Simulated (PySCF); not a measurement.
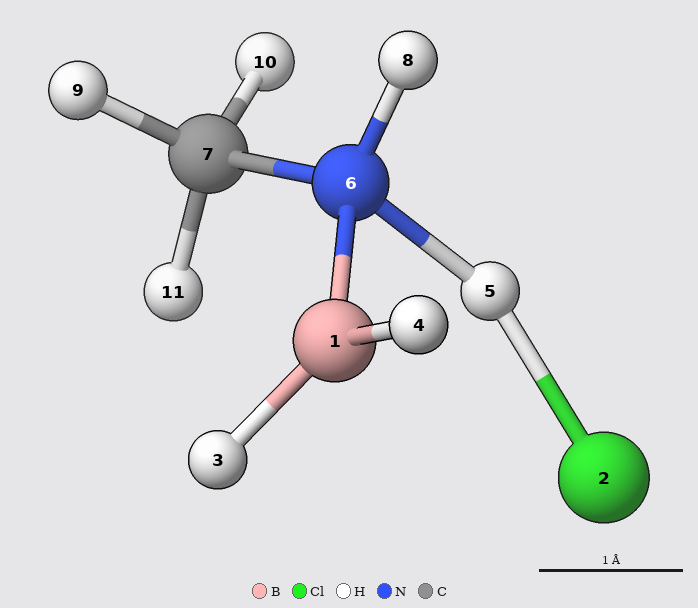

The view is orthographic, and the bar gives the scale. The geometry was computed by a saddle-point search with PBE0-D4/def2-TZVP.

Write Cartesian coordinates in Å in the frame of the picture: x to the right, y up, z towards the viewer, origin at the mean of the atomic positions.

```xyz
11
CH7BClN
B    0.08  -0.65   1.14
Cl   1.97  -1.61  -0.29
H   -0.74  -1.48   0.93
H    0.67  -0.53   2.17
H    1.18  -0.30  -0.29
N    0.20   0.46   0.17
C   -0.80   0.67  -0.88
H    0.60   1.32   0.51
H   -1.72   1.11  -0.48
H   -0.40   1.31  -1.66
H   -1.05  -0.30  -1.32
```

Cost: a run of the calculation behind this (11 atoms in its input) took 55 s on 4 threads of Arm Neoverse V2. The host was shared, so the time is rough.
